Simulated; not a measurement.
```xyz
10

O     0.3005   -1.9088    0.7264
C     0.7730   -0.7703    0.0234
C    -0.3528    0.0963   -0.4782
C    -0.4761    1.3933   -0.1482
Br   -1.8851    2.5105   -0.7415
H    -0.2496   -1.5763    1.4603
H     1.3471   -1.1700   -0.8411
H     1.4884   -0.1549    0.6241
H    -1.1064   -0.3943   -1.1179
H     0.2440    1.9234    0.4956
```

Level of theory: RKS PBE/def2-SVP.

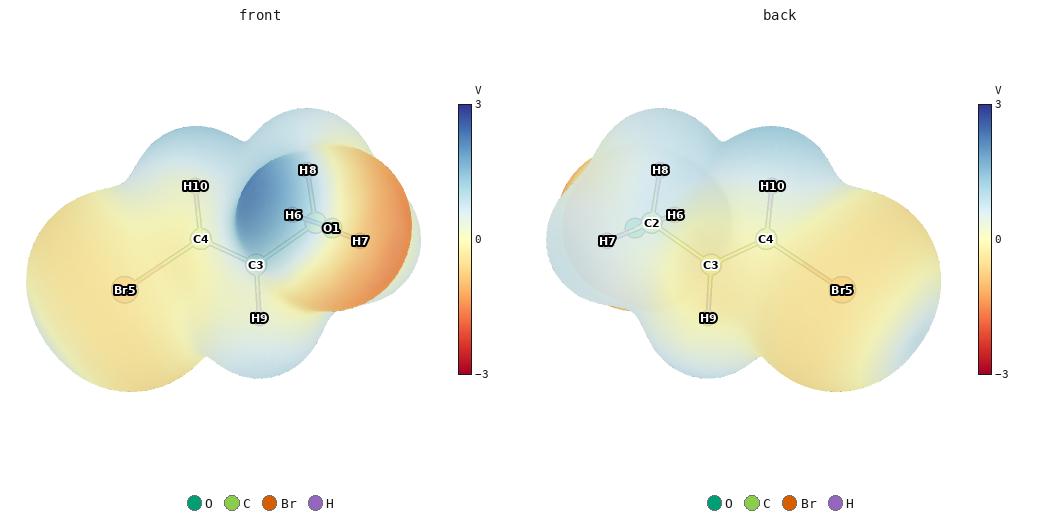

C3H5BrO (SMILES OCC=CBr). The molecular electrostatic potential painted on the density surface at 0.002 e/bohr³, seen from the front and from behind; the colour scale runs from red (negative) to blue (positive).

Which sites attract a positive test charge, and which a negative one?

Answer. A positive charge is drawn to the negative regions and a negative charge to the positive ones. The most negative region (about −1.4 V) lies over O1, the most positive (about +2.2 V) over H6. Br5 shows a σ-hole: about +0.8 V at the tip opposite its bond, against about −0.4 V on its flanks. O1 is a likely acceptor of a hydrogen bond.

Run time: the PBE/def2-SVP relaxation behind this (10 atoms in its input) took 40 s of wall time on 2 threads of Intel Xeon Platinum 8175M (Skylake/Cascade Lake), with a peak memory of 0.17 GiB. The host was shared with other jobs. The program was a development build.
